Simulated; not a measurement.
# Run report: GeH4, molecular dynamics (part 1 of 2)

GeH4, computed with RKS r2SCAN-D4/def2-TZVP.

One setting was made poor on purpose. It belongs to a series of runs on one base structure; here: dynamics from the start.

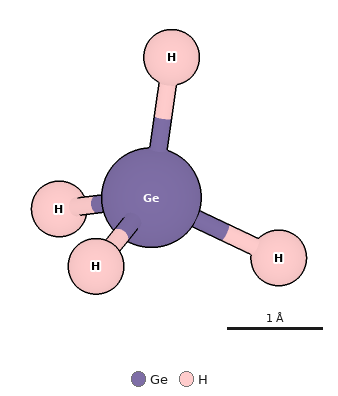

The starting structure (ball-and-stick view, seen at a tilt). Sticks mark near contacts.

### Input file
```yaml
crystal:
  periodic: [false, false, false]
  atoms:
    - { symbol: Ge, position_ang: [0.000346, 0.0, 0.000283] }
    - { symbol: H, position_ang: [0.000101, 0.0, 1.53041] }
    - { symbol: H, position_ang: [1.443029, 0.0, -0.509592] }
    - { symbol: H, position_ang: [-0.720938, 1.249315, -0.50985] }
    - { symbol: H, position_ang: [-0.720938, -1.249315, -0.50985] }
basis:
  gaussian: { orbitals: def2-TZVP }
hamiltonian:
  xc: r2scan
  dispersion: d4
md:
  timestep: 4.0
  n_steps: 40
  ensemble: nvt_langevin
  temperature: 300.0
  initial_velocities: maxwell_boltzmann
  seed: 807124
  friction: 0.05
```

Run on 1 thread of Arm Neoverse V2, 24 GiB of memory available, shared host.

Run as:
```bash
dft run input.yaml --threads 1 --pin off --max-ram 2048MiB --backend cpu --events-out ev --progress --plain --runs-dir out
```

### Log
```
Engine: dft, aarch64-unknown-linux-gnu
Functional definition: r2SCAN
  parameter k0 = 0.174
  parameter k1 = 0.065
  parameter a1 = 4.9479
  exchange = r2scan_x(k0 = k0, k1 = k1, a1 = a1)
  correlation = r2scan_c
534 factors; their error is unknown
mean field evaluation 1: about -56582.1876 eV, gradient 1.8e1 eV
mean field evaluation 2: about -56582.4541 eV, gradient 1.8e1 eV
mean field evaluation 4: about -56582.6397 eV, gradient 5.3e-1 eV
mean field evaluation 8: about -56582.6319 eV, gradient 6.2e-4 eV
mean field -56582.63185017 eV, -2079.3733674084 hartree, gradient 2.4e-5 eV, S^2 0.000000; 0 other end points of the search recorded, 0 dependent functions left out
the calculation of the forces begins
reference -56582.63185909 eV, -2079.3733677360 hartree; 18, 18 occupied and 54, 54 virtual orbitals, 534 factors
md step     0: t =     0.00 fs  T =   240.0 K  F+E_penalty+E_count = -56582.64142703 eV  E_kin = 0.155112 eV  (22 SCF iters)
these checks for a lower state are left out or cut short: starts, cluster_reference, orbital_swaps, neighbouring_geometries, increment
534 factors; their error is unknown
mean field evaluation 16: about -56582.4930 eV, gradient 1.3e-5 eV
mean field -56582.49302633 eV, -2079.3682657262 hartree, gradient 6.6e-5 eV, S^2 0.000000; 0 other end points of the search recorded, 0 dependent functions left out
[... from here on the field's lines of each further geometry are left out, up to the last ...]
md step     1: t =     4.00 fs  T =   127.8 K  F+E_penalty+E_count = -56582.50262712 eV  E_kin = 0.082573 eV  (23 SCF iters, 5 dispersion substeps)
md step     2: t =     8.00 fs  T =   187.7 K  F+E_penalty+E_count = -56582.58355961 eV  E_kin = 0.121298 eV  (23 SCF iters, 5 dispersion substeps)
md step     3: t =    12.00 fs  T =   186.2 K  F+E_penalty+E_count = -56582.55347145 eV  E_kin = 0.120316 eV  (23 SCF iters, 5 dispersion substeps)
md step     4: t =    16.00 fs  T =   110.0 K  F+E_penalty+E_count = -56582.52876991 eV  E_kin = 0.071077 eV  (23 SCF iters, 5 dispersion substeps)
md step     5: t =    20.00 fs  T =   198.3 K  F+E_penalty+E_count = -56582.56183425 eV  E_kin = 0.128193 eV  (24 SCF iters, 5 dispersion substeps)
md step     6: t =    24.00 fs  T =   197.5 K  F+E_penalty+E_count = -56582.57610742 eV  E_kin = 0.127619 eV  (23 SCF iters, 5 dispersion substeps)
md step     7: t =    28.00 fs  T =   208.7 K  F+E_penalty+E_count = -56582.55286277 eV  E_kin = 0.134869 eV  (22 SCF iters, 5 dispersion substeps)
md step     8: t =    32.00 fs  T =   178.7 K  F+E_penalty+E_count = -56582.61336249 eV  E_kin = 0.115482 eV  (23 SCF iters, 5 dispersion substeps)
md step     9: t =    36.00 fs  T =   155.0 K  F+E_penalty+E_count = -56582.61301016 eV  E_kin = 0.100202 eV  (23 SCF iters, 5 dispersion substeps)
md step    10: t =    40.00 fs  T =   131.9 K  F+E_penalty+E_count = -56582.57570088 eV  E_kin = 0.085230 eV  (22 SCF iters, 5 dispersion substeps)
md step    11: t =    44.00 fs  T =   156.1 K  F+E_penalty+E_count = -56582.59485861 eV  E_kin = 0.100867 eV  (23 SCF iters, 5 dispersion substeps)
md step    12: t =    48.00 fs  T =   168.4 K  F+E_penalty+E_count = -56582.57173526 eV  E_kin = 0.108831 eV  (23 SCF iters, 5 dispersion substeps)
md step    13: t =    52.00 fs  T =   112.7 K  F+E_penalty+E_count = -56582.52654953 eV  E_kin = 0.072819 eV  (23 SCF iters, 5 dispersion substeps)
md step    14: t =    56.00 fs  T =   121.3 K  F+E_penalty+E_count = -56582.50341604 eV  E_kin = 0.078412 eV  (23 SCF iters, 5 dispersion substeps)
md step    15: t =    60.00 fs  T =   225.6 K  F+E_penalty+E_count = -56582.53977664 eV  E_kin = 0.145791 eV  (23 SCF iters, 5 dispersion substeps)
md step    16: t =    64.00 fs  T =   202.7 K  F+E_penalty+E_count = -56582.54076085 eV  E_kin = 0.130984 eV  (23 SCF iters, 5 dispersion substeps)
md step    17: t =    68.00 fs  T =   267.3 K  F+E_penalty+E_count = -56582.56500677 eV  E_kin = 0.172769 eV  (22 SCF iters, 5 dispersion substeps)
md step    18: t =    72.00 fs  T =   299.0 K  F+E_penalty+E_count = -56582.50783506 eV  E_kin = 0.193253 eV  (24 SCF iters, 5 dispersion substeps)
md step    19: t =    76.00 fs  T =   234.2 K  F+E_penalty+E_count = -56582.49577207 eV  E_kin = 0.151359 eV  (24 SCF iters, 5 dispersion substeps)
md step    20: t =    80.00 fs  T =   328.1 K  F+E_penalty+E_count = -56582.52126705 eV  E_kin = 0.212029 eV  (24 SCF iters, 5 dispersion substeps)
md step    21: t =    84.00 fs  T =   376.1 K  F+E_penalty+E_count = -56582.54138819 eV  E_kin = 0.243070 eV  (23 SCF iters, 5 dispersion substeps)
md step    22: t =    88.00 fs  T =   250.2 K  F+E_penalty+E_count = -56582.50614255 eV  E_kin = 0.161681 eV  (24 SCF iters, 5 dispersion substeps)
md step    23: t =    92.00 fs  T =   334.6 K  F+E_penalty+E_count = -56582.55127732 eV  E_kin = 0.216237 eV  (23 SCF iters, 5 dispersion substeps)
md step    24: t =    96.00 fs  T =   353.4 K  F+E_penalty+E_count = -56582.49957762 eV  E_kin = 0.228398 eV  (23 SCF iters, 5 dispersion substeps)
md step    25: t =   100.00 fs  T =   347.1 K  F+E_penalty+E_count = -56582.46664626 eV  E_kin = 0.224351 eV  (25 SCF iters, 5 dispersion substeps)
md step    26: t =   104.00 fs  T =   330.1 K  F+E_penalty+E_count = -56582.36978102 eV  E_kin = 0.213331 eV  (23 SCF iters, 5 dispersion substeps)
md step    27: t =   108.00 fs  T =   482.7 K  F+E_penalty+E_count = -56582.31825537 eV  E_kin = 0.311953 eV  (24 SCF iters, 5 dispersion substeps)
md step    28: t =   112.00 fs  T =   423.3 K  F+E_penalty+E_count = -56582.38396223 eV  E_kin = 0.273608 eV  (25 SCF iters, 5 dispersion substeps)
md step    29: t =   116.00 fs  T =   419.3 K  F+E_penalty+E_count = -56582.40584905 eV  E_kin = 0.271025 eV  (27 SCF iters, 5 dispersion substeps)
md step    30: t =   120.00 fs  T =   458.1 K  F+E_penalty+E_count = -56582.47816473 eV  E_kin = 0.296061 eV  (23 SCF iters, 5 dispersion substeps)
md step    31: t =   124.00 fs  T =   285.0 K  F+E_penalty+E_count = -56582.35297890 eV  E_kin = 0.184219 eV  (27 SCF iters, 5 dispersion substeps)
md step    32: t =   128.00 fs  T =   329.1 K  F+E_penalty+E_count = -56582.35697350 eV  E_kin = 0.212722 eV  (26 SCF iters, 5 dispersion substeps)
md step    33: t =   132.00 fs  T =   344.0 K  F+E_penalty+E_count = -56582.24565228 eV  E_kin = 0.222325 eV  (23 SCF iters, 5 dispersion substeps)
md step    34: t =   136.00 fs  T =   362.0 K  F+E_penalty+E_count = -56582.43736398 eV  E_kin = 0.233947 eV  (26 SCF iters, 5 dispersion substeps)
md step    35: t =   140.00 fs  T =   424.0 K  F+E_penalty+E_count = -56582.41325016 eV  E_kin = 0.274002 eV  (25 SCF iters, 5 dispersion substeps)
md step    36: t =   144.00 fs  T =   309.5 K  F+E_penalty+E_count = -56582.33218667 eV  E_kin = 0.200032 eV  (28 SCF iters, 5 dispersion substeps)
md step    37: t =   148.00 fs  T =   436.4 K  F+E_penalty+E_count = -56582.48413751 eV  E_kin = 0.282048 eV  (26 SCF iters, 5 dispersion substeps)
md step    38: t =   152.00 fs  T =   259.8 K  F+E_penalty+E_count = -56582.30223529 eV  E_kin = 0.167906 eV  (26 SCF iters, 5 dispersion substeps)
md step    39: t =   156.00 fs  T =   246.9 K  F+E_penalty+E_count = -56582.38527718 eV  E_kin = 0.159547 eV  (24 SCF iters, 5 dispersion substeps)
the calculation of the forces begins
reference -56582.47162083 eV, -2079.3674790886 hartree; 18, 18 occupied and 54, 54 virtual orbitals, 534 factors
534 factors; their error is unknown
mean field -56582.47161183 eV, -2079.3674787579 hartree, gradient 6.6e-5 eV, S^2 0.000000; 1 other end points of the search recorded, 0 dependent functions left out
the calculation of the forces begins
reference -56582.47162083 eV, -2079.3674790886 hartree; 18, 18 occupied and 54, 54 virtual orbitals, 534 factors
md step    40: t =   160.00 fs  T =   419.5 K  F+E_penalty+E_count = -56582.48121300 eV  E_kin = 0.271146 eV  (23 SCF iters, 5 dispersion substeps)
```

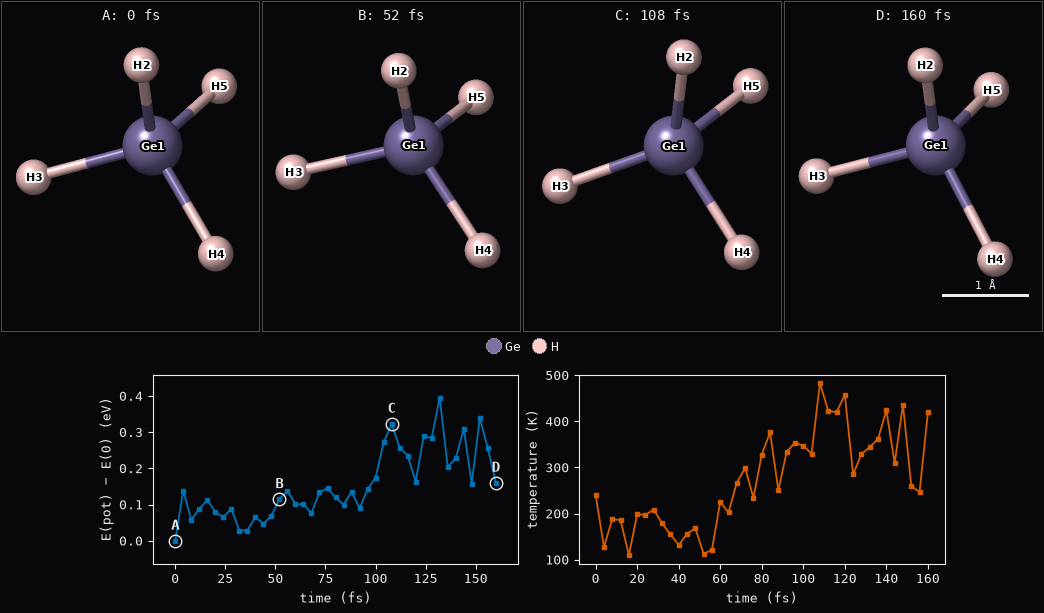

Frames of the molecular dynamics (ball-and-stick, seen at a tilt) above the curves, on which the letters mark them. The trajectory kept here has 41 frames over 160 fs. The temperature starts at 240 K, ranges from 110 to 483 K and averages 358 K over the second half. The potential energy ends 0.160 eV above its first value. After an unweighted best fit of the last frame on the first, the root-mean-square displacement is 0.10 Å.

```
Total energy: -56582.48122200 eV, -2079.3678319253 hartree
Atom 0 at     0.147641     0.275204    -0.014747 Å, force    -0.438663     0.362241    -1.805868 eV/Å
Atom 1 at     1.191104    -0.220610     0.962764 Å, force     0.164772    -0.087012     0.080473 eV/Å
Atom 2 at     0.742595     0.771462    -1.426654 Å, force    -0.033142    -0.089215     1.155928 eV/Å
Atom 3 at    -0.698762     1.433089     0.580871 Å, force     0.196674    -0.375002    -0.080577 eV/Å
Atom 4 at    -0.746142    -0.857165    -0.613721 Å, force     0.110359     0.188988     0.650044 eV/Å
Dipole moment:     0.018123    -0.009216     0.087126 e Å
```

### Trajectory as extended XYZ (Å, eV, eV/Å), 37 of the 41 frames kept, from step=0 to step=40
```
5
Properties=species:S:1:pos:R:3:forces:R:3 step=0 time_fs=0.0 energy=-56582.64143 temperature=240.0
Ge    0.0003    0.0000    0.0003   -0.0001   0.0000   0.0000
H     0.0001    0.0000    1.5304    0.0001   0.0000   0.0002
H     1.4430    0.0000   -0.5096    0.0001   0.0000   0.0000
H    -0.7209    1.2493   -0.5098    0.0000   0.0003  -0.0001
H    -0.7209   -1.2493   -0.5098    0.0000  -0.0003  -0.0001
5
Properties=species:S:1:pos:R:3:forces:R:3 step=1 time_fs=4.0 energy=-56582.50263 temperature=127.8
Ge   -0.0025    0.0024   -0.0015    1.6217  -0.8901  -0.0322
H    -0.0257   -0.0197    1.5407    0.2541   0.0348  -0.1891
H     1.5002   -0.0301   -0.6547   -1.2979  -0.0215   0.7562
H    -0.6439    1.2529   -0.4525   -0.5441   0.8237  -0.3904
H    -0.7568   -1.2505   -0.4499   -0.0339   0.0530  -0.1445
5
Properties=species:S:1:pos:R:3:forces:R:3 step=2 time_fs=8.0 energy=-56582.58356 temperature=187.7
Ge   -0.0009    0.0028   -0.0090   -0.0769   0.4318  -0.1418
H    -0.0256   -0.0537    1.5178    0.3457   0.0574   0.0597
H     1.3782   -0.0226   -0.6953   -0.0613  -0.1172   0.3311
H    -0.6301    1.3582   -0.4210   -0.0634  -0.3684   0.0116
H    -0.8071   -1.2149   -0.4386   -0.1442  -0.0037  -0.2607
5
Properties=species:S:1:pos:R:3:forces:R:3 step=3 time_fs=12.0 energy=-56582.55347 temperature=186.2
Ge    0.0057    0.0018   -0.0183   -1.2168   0.3180  -0.2006
H     0.0052   -0.0752    1.4813    0.3703  -0.0216   0.5164
H     1.3082   -0.0077   -0.7273    0.8830  -0.2628  -0.1606
H    -0.5988    1.3699   -0.3884   -0.1466  -0.1713   0.0058
H    -0.9070   -1.1516   -0.4678    0.1101   0.1377  -0.1610
5
Properties=species:S:1:pos:R:3:forces:R:3 step=4 time_fs=16.0 energy=-56582.52877 temperature=110.0
Ge    0.0088   -0.0004   -0.0228    0.3838  -0.7113   0.0928
H     0.0809   -0.0902    1.5476    0.2127  -0.0414  -0.7386
H     1.3995   -0.0216   -0.7928   -0.7229  -0.2380   0.6337
H    -0.5904    1.3207   -0.3714   -0.3695   0.7048  -0.1292
H    -0.9781   -1.1027   -0.5339    0.4959   0.2860   0.1413
5
Properties=species:S:1:pos:R:3:forces:R:3 step=6 time_fs=24.0 energy=-56582.57611 temperature=197.5
Ge    0.0149   -0.0068   -0.0312   -0.5597   1.2366   0.4055
H     0.3066   -0.1067    1.4800   -0.2114  -0.1612  -0.1962
H     1.3443    0.0330   -0.7230    0.4483  -0.0978  -0.3830
H    -0.7225    1.3629   -0.2962    0.3856  -0.5278   0.1623
H    -0.9198   -1.0511   -0.5886   -0.0628  -0.4499   0.0114
5
Properties=species:S:1:pos:R:3:forces:R:3 step=7 time_fs=28.0 energy=-56582.55286 temperature=208.7
Ge    0.0171    0.0030   -0.0364    0.4236  -0.8059  -1.1194
H     0.3452   -0.1491    1.3964    0.1029  -0.3427   0.9869
H     1.3617    0.0639   -0.8030   -0.3056  -0.0694   0.0499
H    -0.6894    1.2838   -0.1924   -0.5482   1.0672  -0.1905
H    -0.9005   -1.1025   -0.6242    0.3273   0.1509   0.2731
5
Properties=species:S:1:pos:R:3:forces:R:3 step=8 time_fs=32.0 energy=-56582.61336 temperature=178.7
Ge    0.0214    0.0172   -0.0423   -0.4772  -0.1313   0.7232
H     0.3768   -0.2399    1.4463   -0.1721   0.0066  -0.3244
H     1.2918    0.0670   -0.8091    0.7508   0.0539  -0.4852
H    -0.6945    1.3610   -0.1594   -0.0750   0.0097  -0.0116
H    -0.8444   -1.1144   -0.6080   -0.0265   0.0612   0.0980
5
Properties=species:S:1:pos:R:3:forces:R:3 step=9 time_fs=36.0 energy=-56582.61301 temperature=155.0
Ge    0.0244    0.0308   -0.0484    0.4192   0.2691   0.5790
H     0.3954   -0.3077    1.4293   -0.2076   0.2121  -0.3792
H     1.3536    0.0772   -0.8139   -0.0954   0.0490  -0.0684
H    -0.6901    1.4061   -0.1498    0.1348  -0.4138   0.0413
H    -0.8193   -1.1104   -0.5739   -0.2510  -0.1163  -0.1727
5
Properties=species:S:1:pos:R:3:forces:R:3 step=10 time_fs=40.0 energy=-56582.57570 temperature=131.9
Ge    0.0286    0.0415   -0.0563    0.6884  -0.4177  -0.9559
H     0.4186   -0.3151    1.3363   -0.0138  -0.0744   0.8580
H     1.4169    0.0752   -0.7996   -0.6908   0.0588   0.0824
H    -0.6623    1.3893   -0.1453   -0.1068   0.1216  -0.0048
H    -0.8445   -1.1065   -0.6170    0.1231   0.3118   0.0203
```

Cost: the r2SCAN-D4/def2-TZVP dynamics run behind this (5 atoms in its input) took 74 s of wall time on one thread of Arm Neoverse V2. The machine was shared with other jobs. The program was a development build.
